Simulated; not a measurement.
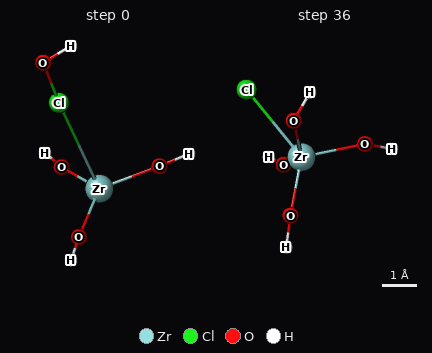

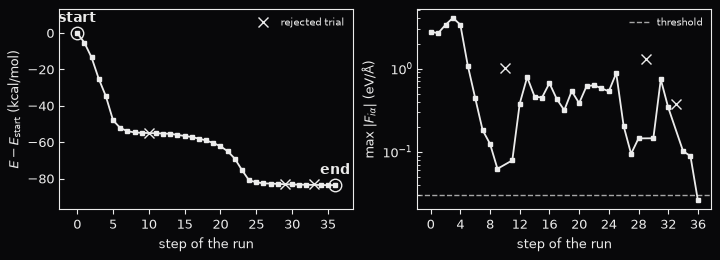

First and last geometry of a relaxation of ZrH₄O₄Cl (multiplicity 2), with the history of the run. A ball-and-stick model, seen from a free direction.

The run was meant to prepare an end point of a later path (reaction) calculation, from a guessed geometry; whether the relaxed structure still is that end point isn't judged here.

The calculation used an electronic-structure code, UKS PBE/def2-SVP. Set-up: collinear spin; force threshold 0.03 eV/Å; at most 50 steps.

> What do the curves and the structures tell?

It converged. The largest move after the best rigid fit is that of an O atom, 2.12 Å. By element the largest moves are O 2.12 Å, H 1.71 Å, Cl 1.62 Å, Zr 1.38 Å. Near-neighbour distances that change, for instance: O–Zr 5.380 → 2.186 Å, H–Zr 5.659 → 2.782 Å, Cl–Zr 3.709 → 2.605 Å, Cl–O 1.672 → 2.418 Å. New bonds form, among them: O–Zr (5.38 → 2.19 Å). Bonds break, among them: Cl–O (1.67 → 2.42 Å). Among the angles between lasting bonds that change: Zr–O–H 177.8° → 144.6°, Zr–O–H 173.6° → 150.8°, O–Zr–O 119.7° → 103.1°. Over 33 accepted moves (36 points after the start) the energy falls by 83.6 kcal/mol. The largest force component goes from 2.8 to 0.026 eV/Å. The line search rejected the trial steps at points 10, 29, 33 of the run, counted from 0. Cost: 100 s on 4 threads of Arm Neoverse V2, on a shared host, peak memory 0.27 GiB.

Limits of the set-up: the start holds two separate molecules, 3.7 Å apart at their closest, whose relative position is a soft coordinate and is computed without a dispersion correction.
